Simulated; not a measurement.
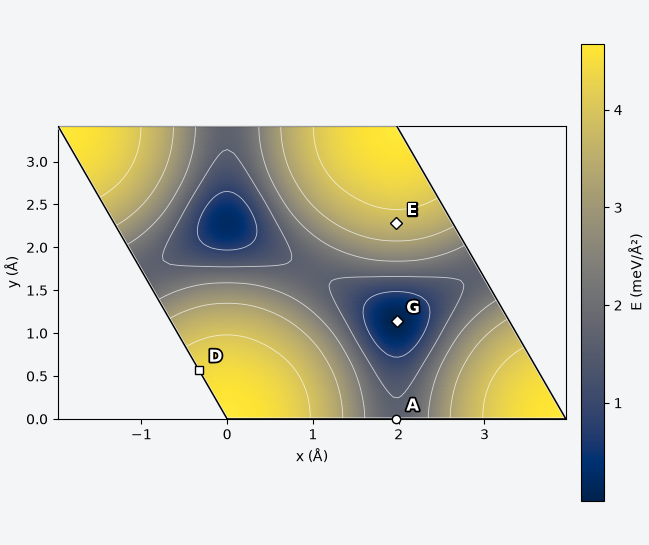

A bilayer of two SiGeH₂ sheets of the chair type, the upper one turned by 180 degrees about the normal (8 atoms in the cell). 
- The upper layer of a bilayer is slid over the lower one; relaxed at each slide: the heights of all atoms; the origin of the map has H8 above H3.
- Places are given modulo a cell vector. The map is drawn in real space over the plane of the slide.
- Grid: 6 × 6 points; 10 points were computed and 26 follow by symmetry.
- Energies are in meV/Å², from the lowest grid point.
- Computed with DFT PBE+D3(BJ), scalar-relativistic, plane waves, PAW. Settings: cutoff 420 eV, k-mesh 9×9×1, gaussian smearing 0.05 eV, no spin polarisation.

In the figure: a smooth colour map with a few white contour lines, the outline of one cell of the plane, lettered points. Between grid points the surface is interpolated.

Is D the lowest point of the computed grid?

Answer. No. D lies 4.40 meV/Å² above the lowest grid point, which is at (4/6, 2/6) of the cell vectors.

What kind of point is each of A, E, G: minimum, saddle, maximum or slope?

Answer. A: saddle point; E: on a slope; G: minimum. (In these two coordinates alone; a stationary point may lie a little off the grid point.)

The run behind this (8 atoms in its input) needed 25 min on one thread of AMD EPYC 7R43 (Zen 3). Command: `dft run input.yaml --threads 1 --pin off --max-ram 3072MiB --backend cpu --events-out ev --progress --plain --runs-dir out`. The host was shared, and the program was a development build.
